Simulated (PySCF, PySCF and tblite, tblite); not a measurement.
# C3H9As: a path driven as rotation about a bond, and NMR exchange

How fast is rotation about a bond in C3H9As (`CC[AsH]C`), and when do the exchanging lines merge?

Programs: PySCF 2.14.0 with density-fitted response routines of our own, and tblite 0.8.0. All values are computed, except where a source is named. Atoms count from 0 throughout.

## 1. The starting structure

13 atoms, charge 0, multiplicity 1; geometry from: force field or distance geometry start.

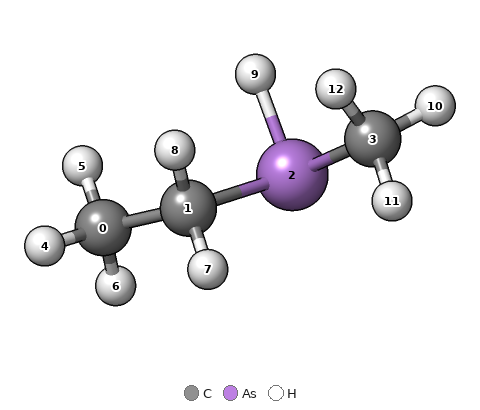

The starting geometry (carbon grey, arsenic purple, hydrogen white), atoms numbered.

## 2. GFN2-xTB relaxation, start minimum

The job: settings as JSON, then the geometry in Å.

```
{"job": {"xc": "GFN2-xTB", "basis": "xTB", "kind": "relax"}, "charge": 0, "multiplicity": 1}
C     -2.029000    -0.253500    -0.274300
C     -0.581000    -0.513300     0.040300
As     0.579000     0.831300    -0.818300
C      2.194700     0.237400     0.106700
H     -2.675800    -1.019100     0.222900
H     -2.338000     0.752100     0.097000
H     -2.198600    -0.293200    -1.374900
H     -0.286100    -1.521200    -0.315000
H     -0.423400    -0.484700     1.151300
H      0.250300     1.915600     0.267500
H      3.014600     0.947300    -0.079500
H      2.484900    -0.774900    -0.259500
H      2.004200     0.176800     1.217900
```

The run is started by

```
OMP_NUM_THREADS=1 python ens_run.py task.json out
```

The driver reads the study from task.json and runs its stages one after another.

The log of the run:

```text
step      E/eV     max force
  0    -363.39386    1.128
  1    -363.47621    0.479
  2    -363.50125    0.276
  3    -363.50676    0.192
  4    -363.51083    0.156
  5    -363.51316    0.155
  6    -363.51657    0.209
  7    -363.51882    0.189
  8    -363.52052    0.105
  9    -363.52170    0.139
 10    -363.52276    0.118
 11    -363.52355    0.068
 12    -363.52411    0.064
 13    -363.52454    0.070
 14    -363.52498    0.090
 15    -363.52543    0.073
 16    -363.52578    0.060
 17    -363.52598    0.043
 18    -363.52611    0.038
 19    -363.52622    0.040
 20    -363.52635    0.036
 21    -363.52647    0.033
 22    -363.52660    0.035
 23    -363.52673    0.042
 24    -363.52685    0.041
 25    -363.52697    0.033
 26    -363.52706    0.021
 27    -363.52713    0.022
 28    -363.52720    0.030
 29    -363.52728    0.038
 30    -363.52736    0.038
 31    -363.52745    0.029
 32    -363.52754    0.021
 33    -363.52762    0.030
 34    -363.52773    0.042
 35    -363.52788    0.047
 36    -363.52804    0.040
 37    -363.52820    0.029
 38    -363.52835    0.031
 39    -363.52850    0.043
 40    -363.52868    0.044
 41    -363.52886    0.032
 42    -363.52896    0.019
 43    -363.52901    0.016
 44    -363.52903    0.014
 45    -363.52907    0.019
 46    -363.52909    0.016
 47    -363.52911    0.008
 48    -363.52912    0.007
 49    -363.52913    0.009
 50    -363.52914    0.010
 51    -363.52915    0.012
 52    -363.52916    0.012
 53    -363.52918    0.012
 54    -363.52920    0.020
 55    -363.52924    0.025
 56    -363.52929    0.019
 57    -363.52934    0.017
 58    -363.52936    0.014
 59    -363.52938    0.011
 60    -363.52939    0.007
 61    -363.52939    0.004
 62    -363.52940    0.004
 63    -363.52940    0.005
 64    -363.52940    0.004
 65    -363.52940    0.004
 66    -363.52940    0.004
 67    -363.52941    0.006
 68    -363.52941    0.007
 69    -363.52941    0.004
 70    -363.52941    0.003
 71    -363.52942    0.004
 72    -363.52942    0.008
 73    -363.52942    0.008
 74    -363.52943    0.006
 75    -363.52943    0.005
 76    -363.52943    0.005
 77    -363.52943    0.006
 78    -363.52944    0.008
 79    -363.52945    0.007
 80    -363.52945    0.007
 81    -363.52945    0.006
 82    -363.52946    0.006
 83    -363.52946    0.005
 84    -363.52946    0.004
 85    -363.52946    0.003
 86    -363.52946    0.002
```

Gain 0.136 eV; displacement 0.10 Å root mean square.

## 3. Relaxed scan, rotation

The job: settings as JSON, then the geometry in Å.

```
{"job": {"xc": "GFN2-xTB", "basis": "xTB", "coordinate": [["t", [0, 1, 2, 3], 0.16666666666666666], ["t", [0, 1, 2, 9], 0.16666666666666666], ["t", [7, 1, 2, 3], 0.16666666666666666], ["t", [7, 1, 2, 9], 0.16666666666666666], ["t", [8, 1, 2, 3], 0.16666666666666666], ["t", [8, 1, 2, 9], 0.16666666666666666]], "kind": "drive"}, "charge": 0, "multiplicity": 1}
C     -2.072402    -0.241751    -0.245860
C     -0.604849    -0.541322     0.030502
As     0.610349     0.768192    -0.841241
C      2.238275     0.252654     0.148680
H     -2.719908    -0.973148     0.237435
H     -2.334135     0.748698     0.126727
H     -2.270385    -0.261690    -1.317738
H     -0.354430    -1.535806    -0.352930
H     -0.419305    -0.552456     1.107847
H      0.252104     1.891649     0.102377
H      3.010682     1.011438     0.031158
H      2.624058    -0.684002    -0.254373
H      2.035556     0.118030     1.209690
```

The log of the run:

```text
point  coordinate     E/eV
  0     13.400     -363.51938
  1     28.300     -363.49541
  2     43.400     -363.47031
  3     58.500     -363.45879
  4     73.700     -363.46944
  5     88.800     -363.49411
  6    103.700     -363.51682
  7    118.500     -363.52211
```

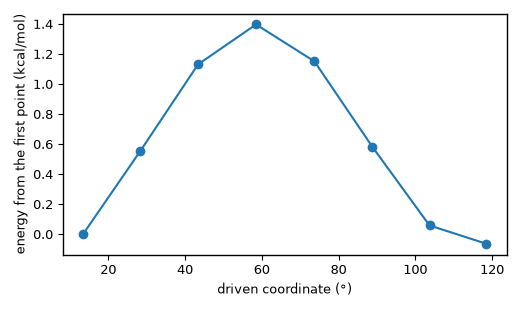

Energy along the scan.

## 4. Nudged elastic band, leg 1

The job: settings as JSON, then the geometry in Å.

```
{"job": {"xc": "GFN2-xTB", "basis": "xTB", "kind": "neb"}, "charge": 0, "multiplicity": 1}
C     -2.072402    -0.241751    -0.245860
C     -0.604849    -0.541322     0.030502
As     0.610349     0.768192    -0.841241
C      2.238275     0.252654     0.148680
H     -2.719908    -0.973148     0.237435
H     -2.334135     0.748698     0.126727
H     -2.270385    -0.261690    -1.317738
H     -0.354430    -1.535806    -0.352930
H     -0.419305    -0.552456     1.107847
H      0.252104     1.891649     0.102377
H      3.010682     1.011438     0.031158
H      2.624058    -0.684002    -0.254373
H      2.035556     0.118030     1.209690
```

The log of the run:

```text
image   E - E0 / eV
  0       0.0000
  1       0.0223
  2       0.0593
  3       0.0709
  4       0.0420
  5       0.0124
  6       0.0043
```

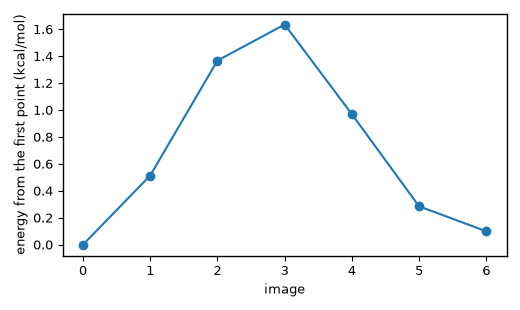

Energy along the band.

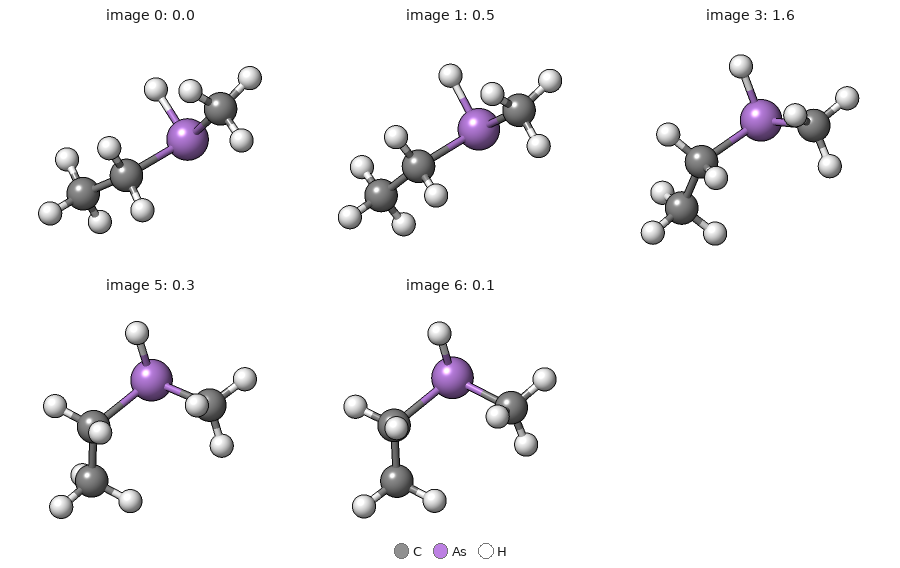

Images along the band, with energies in kcal/mol.

## 5. Saddle search, leg 1

The job: settings as JSON, then the geometry in Å.

```
{"job": {"xc": "GFN2-xTB", "basis": "xTB", "kind": "saddle"}, "charge": 0, "multiplicity": 1}
C     -1.947253    -0.438491    -0.465789
C     -0.764311    -0.163537     0.457022
As     0.489428     1.204404    -0.297434
C      2.148982     0.139859    -0.177698
H     -2.545199    -1.267758    -0.088055
H     -2.586876     0.441115    -0.546348
H     -1.602382    -0.695304    -1.467030
H     -0.212666    -1.093141     0.616755
H     -1.128111     0.180487     1.426772
H      0.742710     1.873509     1.030480
H      3.011342     0.780304    -0.360948
H      2.147487    -0.644870    -0.933415
H      2.246848    -0.316578     0.805687
```

The log of the run:

```text
step      E/eV     max force
  0    -363.45856   0.0474
  1    -363.46042   0.0788
  2    -363.46040   0.0530
  3    -363.46063   0.0127
  4    -363.46064   0.0067
  5    -363.46064   0.0010
lowest wavenumbers (cm-1): -75.7 170.9 183.0 229.4 263.8 547.6
```

Point group C1; 1 imaginary mode, 76i cm⁻¹, carried by C0, C3, C1, H7. Steps downhill from it reached both ends.

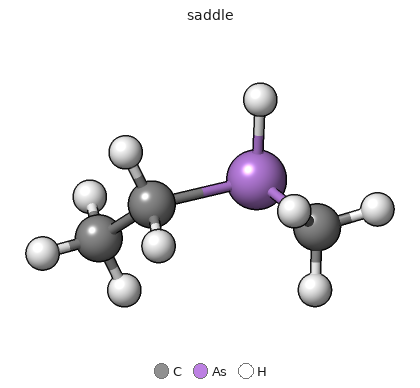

The saddle point.

## 6. Shieldings, start: PBE0/pcSseg-1

The job: settings as JSON, then the geometry in Å.

```
{"job": {"kind": "nmr", "xc": "PBE0", "basis": "pcSseg-1", "pop": false}, "charge": 0, "multiplicity": 1}
C     -2.072402    -0.241751    -0.245860
C     -0.604849    -0.541322     0.030502
As     0.610349     0.768192    -0.841241
C      2.238275     0.252654     0.148680
H     -2.719908    -0.973148     0.237435
H     -2.334135     0.748698     0.126727
H     -2.270385    -0.261690    -1.317738
H     -0.354430    -1.535806    -0.352930
H     -0.419305    -0.552456     1.107847
H      0.252104     1.891649     0.102377
H      3.010682     1.011438     0.031158
H      2.624058    -0.684002    -0.254373
H      2.035556     0.118030     1.209690
```

The log of the run:

```text
coarse grid: 45120 points
cycle   1  E = -2354.8811837277  dE = -7.841e-01  |g| = 7.585e-01  |ddm| = 3.108e+00
cycle   2  E = -2354.8659773117  dE =  1.521e-02  |g| = 6.560e-01  |ddm| = 7.166e-01
cycle   3  E = -2354.9265703927  dE = -6.059e-02  |g| = 1.235e-01  |ddm| = 5.227e-01
cycle   4  E = -2354.9301062806  dE = -3.536e-03  |g| = 2.848e-02  |ddm| = 1.492e-01
cycle   5  E = -2354.9303126253  dE = -2.063e-04  |g| = 5.778e-03  |ddm| = 2.794e-02
cycle   6  E = -2354.9303207926  dE = -8.167e-06  |g| = 1.241e-03  |ddm| = 6.120e-03
final grid: 95048 points
cycle   7  E = -2354.9303561287  dE =  2.018e-07  |g| = 1.546e-03  |ddm| = 2.816e-03
cycle   8  E = -2354.9303555585  dE =  5.702e-07  |g| = 2.139e-03  |ddm| = 3.326e-03
cycle   9  E = -2354.9303567890  dE = -1.230e-06  |g| = 1.162e-04  |ddm| = 1.866e-03
cycle  10  E = -2354.9303567920  dE = -3.062e-09  |g| = 2.611e-05  |ddm| = 1.385e-04
cycle  11  E = -2354.9303567922  dE = -1.355e-10  |g| = 2.276e-06  |ddm| = 2.180e-05
converged SCF energy = -2354.9303567922

GIAO shielding tensors (ppm)
atom      isotropic    diamagn.    paramagn.     s11        s22        s33       span
  0 C      171.548     245.651     -74.103    161.259    165.057    188.328     27.068
  1 C      162.486     248.797     -86.311    141.934    166.724    178.799     36.865
  2 As    1538.071    2875.022   -1336.951   1423.710   1551.797   1638.707    214.997
  3 C      179.680     248.195     -68.515    165.498    182.320    191.222     25.725
  4 H       30.147      28.194       1.953     25.035     27.124     38.283     13.248
  5 H       30.614      29.631       0.983     25.671     29.433     36.738     11.067
  6 H       30.405      29.114       1.291     25.736     28.866     36.612     10.876
  7 H       30.266      31.673      -1.407     24.870     29.622     36.306     11.436
  8 H       29.819      32.323      -2.504     24.315     29.399     35.742     11.427
  9 H       28.402      30.826      -2.424     21.734     24.789     38.682     16.949
 10 H       30.746      28.582       2.163     25.269     27.314     39.653     14.384
 11 H       30.835      29.779       1.056     25.974     28.010     38.520     12.547
 12 H       30.377      30.637      -0.259     24.728     28.430     37.973     13.245
```

Run time: 11 s. Hardware: 1 thread of Intel Xeon at 2.60GHz, shared host; peak memory 0.73 GiB.

This run: HOMO -6.83 eV, LUMO 0.80 eV; dipole 1.11 D.

## 7. Shieldings, saddle of leg 1: PBE0/pcSseg-1

The job: settings as JSON, then the geometry in Å.

```
{"job": {"kind": "nmr", "xc": "PBE0", "basis": "pcSseg-1", "pop": false}, "charge": 0, "multiplicity": 1}
C     -1.970944    -0.421636    -0.446354
C     -0.735714    -0.211350     0.422356
As     0.486340     1.172964    -0.353690
C      2.163344     0.151454    -0.144088
H     -2.611561    -1.201772    -0.035520
H     -2.550000     0.499146    -0.514325
H     -1.680853    -0.712672    -1.456262
H     -0.185134    -1.151177     0.507201
H     -1.040114     0.086000     1.427714
H      0.669727     1.928562     0.939958
H      3.025426     0.800554    -0.291370
H      2.200246    -0.635473    -0.897848
H      2.229238    -0.304599     0.842227
```

The log of the run:

```text
coarse grid: 45120 points
cycle   1  E = -2354.8781183998  dE = -7.918e-01  |g| = 7.602e-01  |ddm| = 3.116e+00
cycle   2  E = -2354.8613718265  dE =  1.675e-02  |g| = 6.625e-01  |ddm| = 7.270e-01
cycle   3  E = -2354.9238282119  dE = -6.246e-02  |g| = 1.255e-01  |ddm| = 5.388e-01
cycle   4  E = -2354.9275478175  dE = -3.720e-03  |g| = 2.833e-02  |ddm| = 1.546e-01
cycle   5  E = -2354.9277506385  dE = -2.028e-04  |g| = 5.782e-03  |ddm| = 2.797e-02
cycle   6  E = -2354.9277587583  dE = -8.120e-06  |g| = 1.283e-03  |ddm| = 6.228e-03
final grid: 95048 points
cycle   7  E = -2354.9277178005  dE =  2.299e-07  |g| = 1.636e-03  |ddm| = 2.824e-03
cycle   8  E = -2354.9277171362  dE =  6.643e-07  |g| = 2.272e-03  |ddm| = 3.421e-03
cycle   9  E = -2354.9277185335  dE = -1.397e-06  |g| = 1.122e-04  |ddm| = 1.946e-03
cycle  10  E = -2354.9277185363  dE = -2.828e-09  |g| = 2.519e-05  |ddm| = 1.358e-04
cycle  11  E = -2354.9277185365  dE = -1.355e-10  |g| = 2.957e-06  |ddm| = 2.209e-05
converged SCF energy = -2354.9277185365

GIAO shielding tensors (ppm)
atom      isotropic    diamagn.    paramagn.     s11        s22        s33       span
  0 C      168.937     245.891     -76.954    154.261    166.472    186.077     31.816
  1 C      166.293     248.076     -81.783    142.134    173.014    183.730     41.595
  2 As    1557.008    2874.533   -1317.524   1422.833   1568.547   1679.645    256.812
  3 C      179.249     248.331     -69.082    159.497    186.211    192.040     32.543
  4 H       30.306      28.362       1.944     25.061     27.374     38.482     13.421
  5 H       30.546      29.228       1.318     25.943     28.864     36.831     10.889
  6 H       30.509      29.748       0.760     25.989     29.339     36.199     10.210
  7 H       30.699      32.423      -1.724     24.610     31.243     36.243     11.633
  8 H       29.449      31.276      -1.827     23.303     28.932     36.113     12.810
  9 H       28.019      30.520      -2.501     21.197     24.035     38.824     17.626
 10 H       30.897      28.597       2.301     25.217     27.370     40.104     14.888
 11 H       30.813      30.158       0.655     25.979     28.335     38.124     12.144
 12 H       30.284      30.438      -0.154     24.576     28.308     37.970     13.394
```

It took 11 s on 1 thread of Intel Xeon at 2.60GHz, shared host; peak memory 0.79 GiB.

Key values: HOMO -6.84 eV, LUMO 0.70 eV; dipole 1.09 D.

## 8. Shieldings, end: PBE0/pcSseg-1

The job: settings as JSON, then the geometry in Å.

```
{"job": {"kind": "nmr", "xc": "PBE0", "basis": "pcSseg-1", "pop": false}, "charge": 0, "multiplicity": 1}
C     -1.596022    -0.567795    -0.487584
C     -0.874556     0.050930     0.701884
As     0.463771     1.407947     0.125891
C      1.869673     0.148399    -0.453346
H     -2.349925    -1.283921    -0.161693
H     -2.090494     0.205094    -1.077090
H     -0.891508    -1.089024    -1.135580
H     -0.377374    -0.727369     1.286696
H     -1.601158     0.540711     1.356032
H      1.026944     1.567027     1.518315
H      2.832141     0.656056    -0.501303
H      1.639724    -0.224294    -1.451471
H      1.950037    -0.697604     0.227140
```

The log of the run:

```text
coarse grid: 45120 points
cycle   1  E = -2354.8804110353  dE = -7.830e-01  |g| = 7.607e-01  |ddm| = 3.112e+00
cycle   2  E = -2354.8621461042  dE =  1.826e-02  |g| = 6.668e-01  |ddm| = 7.312e-01
cycle   3  E = -2354.9258627729  dE = -6.372e-02  |g| = 1.296e-01  |ddm| = 5.414e-01
cycle   4  E = -2354.9299285015  dE = -4.066e-03  |g| = 2.754e-02  |ddm| = 1.523e-01
cycle   5  E = -2354.9301100347  dE = -1.815e-04  |g| = 5.468e-03  |ddm| = 2.516e-02
cycle   6  E = -2354.9301170947  dE = -7.060e-06  |g| = 1.327e-03  |ddm| = 6.394e-03
final grid: 95048 points
cycle   7  E = -2354.9301204988  dE =  3.031e-07  |g| = 1.739e-03  |ddm| = 3.092e-03
cycle   8  E = -2354.9301197405  dE =  7.583e-07  |g| = 2.420e-03  |ddm| = 3.638e-03
cycle   9  E = -2354.9301213260  dE = -1.585e-06  |g| = 1.018e-04  |ddm| = 2.083e-03
cycle  10  E = -2354.9301213284  dE = -2.441e-09  |g| = 2.435e-05  |ddm| = 1.247e-04
cycle  11  E = -2354.9301213285  dE = -1.246e-10  |g| = 2.221e-06  |ddm| = 1.952e-05
converged SCF energy = -2354.9301213285

GIAO shielding tensors (ppm)
atom      isotropic    diamagn.    paramagn.     s11        s22        s33       span
  0 C      172.794     247.291     -74.497    159.735    171.336    187.311     27.577
  1 C      163.481     247.853     -84.372    153.803    161.781    174.860     21.057
  2 As    1553.083    2874.266   -1321.183   1428.525   1566.130   1664.593    236.069
  3 C      180.612     248.699     -68.087    164.343    182.924    194.569     30.226
  4 H       30.224      28.723       1.501     25.143     27.139     38.390     13.247
  5 H       30.591      29.661       0.930     25.970     28.894     36.909     10.939
  6 H       30.641      31.033      -0.393     25.179     30.685     36.058     10.879
  7 H       29.906      31.666      -1.760     24.395     29.033     36.289     11.894
  8 H       30.120      30.409      -0.289     24.440     28.369     37.552     13.112
  9 H       28.049      30.104      -2.055     21.393     23.645     39.108     17.715
 10 H       30.707      28.701       2.006     25.295     27.294     39.531     14.236
 11 H       30.659      30.249       0.410     25.641     28.456     37.879     12.238
 12 H       30.618      30.725      -0.106     25.272     28.200     38.383     13.110
```

Wall time 11 s (1 thread of Intel Xeon at 2.60GHz, shared host); peak memory 0.67 GiB.

This run: HOMO -6.84 eV, LUMO 0.73 eV; dipole 1.11 D.

## 9. The path in numbers

The job: settings as JSON, then the geometry in Å.

```
{"job": {"smiles": "CC[AsH]C", "charge": 0, "mult": 1, "motion": "rotation", "what": "single bond", "atoms": [1, 2], "drives": [{"terms": [["t", [0, 1, 2, 3], 0.16666666666666666], ["t", [0, 1, 2, 9], 0.16666666666666666], ["t", [7, 1, 2, 3], 0.16666666666666666], ["t", [7, 1, 2, 9], 0.16666666666666666], ["t", [8, 1, 2, 3], 0.16666666666666666], ["t", [8, 1, 2, 9], 0.16666666666666666]], "by": 120, "n": 8}], "study": "path", "level": {"kind": "nmr", "xc": "PBE0", "basis": "pcSseg-1"}, "fields": [100, 250, 270], "first": 2, "seed": 754, "kind": "path"}, "charge": 0, "multiplicity": 1}
C     -2.072402    -0.241751    -0.245860
C     -0.604849    -0.541322     0.030502
As     0.610349     0.768192    -0.841241
C      2.238275     0.252654     0.148680
H     -2.719908    -0.973148     0.237435
H     -2.334135     0.748698     0.126727
H     -2.270385    -0.261690    -1.317738
H     -0.354430    -1.535806    -0.352930
H     -0.419305    -0.552456     1.107847
H      0.252104     1.891649     0.102377
H      3.010682     1.011438     0.031158
H      2.624058    -0.684002    -0.254373
H      2.035556     0.118030     1.209690
```

The log of the run:

```text
stationary points (kcal/mol above the start)
  n  kind          group   xTB      DFT    lowest mode
  0  minimum      C1       0.00     0.00      68.5
  1  saddle       C1       1.59     1.69     -75.7
  2  minimum      C1       0.10     0.00      74.4

GFN2-xTB energies: T/K, barrier G, reaction G (kcal/mol), k forward, k back (1/s)
 150.00     1.80     0.18   7.58e+09   1.39e+10
 200.00     1.91     0.19   3.41e+10   5.51e+10
 250.00     2.04     0.20   8.62e+10   1.29e+11
 298.15     2.17     0.21   1.59e+11   2.26e+11
 350.00     2.32     0.21   2.58e+11   3.52e+11
 400.00     2.48     0.22   3.69e+11   4.87e+11
 500.00     2.81     0.23   6.19e+11    7.8e+11

PBE0/pcSseg-1 + D3(BJ) energies: T/K, barrier G, reaction G (kcal/mol), k forward, k back (1/s)
 150.00     1.89     0.08   5.44e+09   7.22e+09
 200.00     2.01     0.09   2.66e+10   3.37e+10
 250.00     2.14     0.10   7.06e+10   8.69e+10
 298.15     2.27     0.11   1.35e+11   1.62e+11
 350.00     2.42     0.12   2.24e+11   2.66e+11
 400.00     2.58     0.12   3.26e+11   3.81e+11
 500.00     2.90     0.13    5.6e+11   6.41e+11
```

Barriers by level (kcal/mol; entropies in cal/(mol K)). Zero-point and thermal terms come from xTB in every row. ΔG‡ leaves symmetry out; the rate counts one path; effective ΔG‡, where given, is the barrier that would give that rate by Eyring's equation alone:

| level | ΔE‡ | with zero-point | ΔH‡ | ΔS‡ | ΔG‡ (298 K) | ΔE of reaction | k at 298 K (1/s) | effective ΔG‡ |
| --- | --- | --- | --- | --- | --- | --- | --- | --- |
| GFN2-xTB | 1.59 | 1.59 | 1.04 | -3.8 | 2.17 | 0.10 | 1.6e+11 | 2.17 |
| PBE0/pcSseg-1 + D3(BJ) | 1.69 | 1.69 | 1.14 | -3.8 | 2.27 | 0.00 | 1.4e+11 | 2.27 |

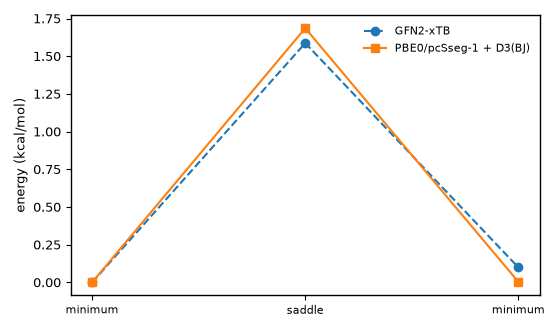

The xTB stationary points, at both levels.

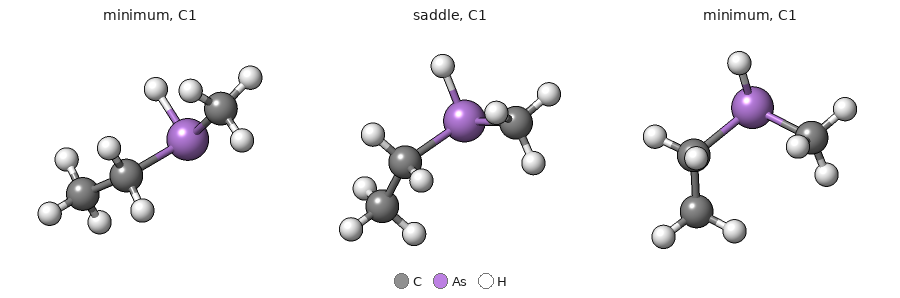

The stationary points in order.

Sites that the driver pairs across this motion, and where their lines would merge (no couplings; faster rotations or exchange between molecules can average them sooner):

```csv
nucleus,sites: shielding (ppm),proton frequency (MHz),spread (Hz),coalescence (K),lines at 298 K
¹H,H7: 30.27; H7 (end): 29.91,270,97,below 40,–
¹H,H9: 28.40; H9 (end): 28.05,270,95,below 40,–
¹³C,C0: 171.5; C0 (end): 172.8,270,85,below 40,–
¹H,H8: 29.82; H8 (end): 30.12,270,81,below 40,–
¹³C,C1: 162.5; C1 (end): 163.5,270,68,below 40,–
¹³C,C3: 179.7; C3 (end): 180.6,270,63,below 40,–
¹H,"H4, H5, H6: 30.39; H4, H5, H6 (end): 30.48",270,26,below 40,–
```

Rows that set an atom against itself at the end compare its shielding in the two forms.

(Part 1 of 2 ends here.)
